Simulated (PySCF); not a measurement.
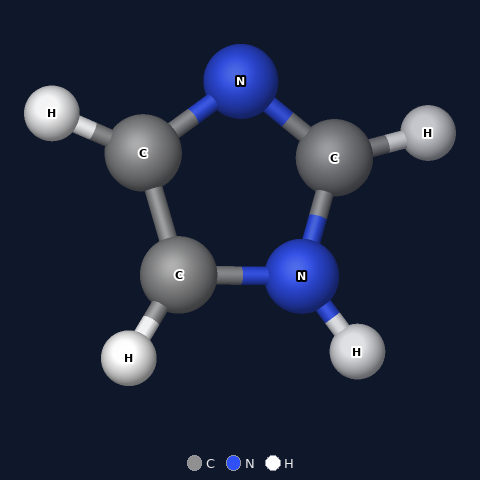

The molecule: C₃H₄N₂ (1H-imidazole), SMILES c1c[nH]cn1.

Simulated rotational absorption lines between 75 and 110 GHz at 40 K: rigid rotor with the equilibrium constants and dipole of one optimised conformer (PBE0-D3(BJ)/def2-SVP, PySCF), commonest isotopes; no centrifugal distortion, hyperfine structure, internal rotation or nuclear-spin weights; lines within 1 MHz of each other are summed. Lines of different type are drawn apart.

What are the rotational constants, and what kind of rotor is it?

Answer. Rotational constants A, B, C = 9.819, 9.433, 4.811 GHz; Ray's κ = 0.85, an asymmetric top on the oblate side.

Which dipole components drive the lines?

Answer.
|μa|, |μb|, |μc| = 3.76, 0.57, 0.00 D; a-type lines carry 98 % of the intensity in this range.

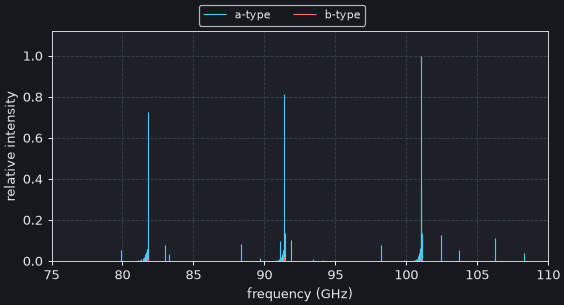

Known limits of this run: coarse grid, loose stop and no frequency check, small forces are noise and the end may be a saddle.

The PBE0-D3(BJ)/def2-SVP geometry optimisation behind this (9 atoms in its input) took 37 s of wall time on one thread (processor not recorded).
